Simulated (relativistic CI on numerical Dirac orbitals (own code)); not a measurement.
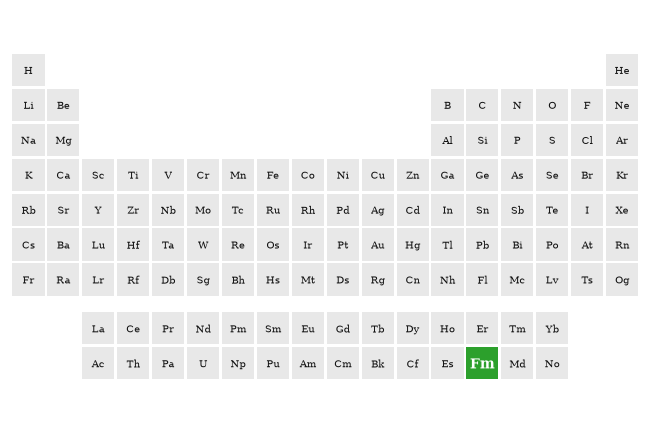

Figure 1. The place of fermium in the periodic table.

## Run report: Fm²⁺, relativistic CI calculation

System: Fm²⁺.
Method: Dirac-Coulomb-Breit CI, KLI orbitals optimised for each configuration, model QED (radiative potential, 1s self-energy scaled to tabulated hydrogen-like ionisation energies), numerical settings as typed (relativistic CI on numerical Dirac orbitals, in-house).

## Input file
```
atom Fm  Z=100  charge=2  electrons=98
nucleus A=257  rms_radius_fm=5.8852
hamiltonian dirac-coulomb  breit=on  qed=on  c_scale=1
orbitals kli  potential=per-configuration
slater_scale 1
correlation none
mixing on
grid step=0.0125 r_max=107.9
scf mixing=0.4 start=green max_iterations=6 tolerance=2e-08 node_fill=0.05
configurations
  [Rn] 5f12
  [Rn] 5f11 7s
  [Rn] 5f11 7p
end
```

Hardware: 1 CPU thread, shared host.

Launched within a batch (the task file carries these settings):
```bash
python <driver script> task.json out
```

The program writes its results to a structured record and prints no log; tables and figures of this report are taken from that record.

## What the run reported

- outcome: not converged

## What went wrong

This input holds a deliberate fault: iterations. The run did not meet its convergence test, so its last values are not results. Limits: SCF of 1s2 2s2 2p6 3s2 3p6 3d10 4s2 4p6 4d10 4f14 5s2 5p6 5d10 5f12 6s2 6p6 did not converge.
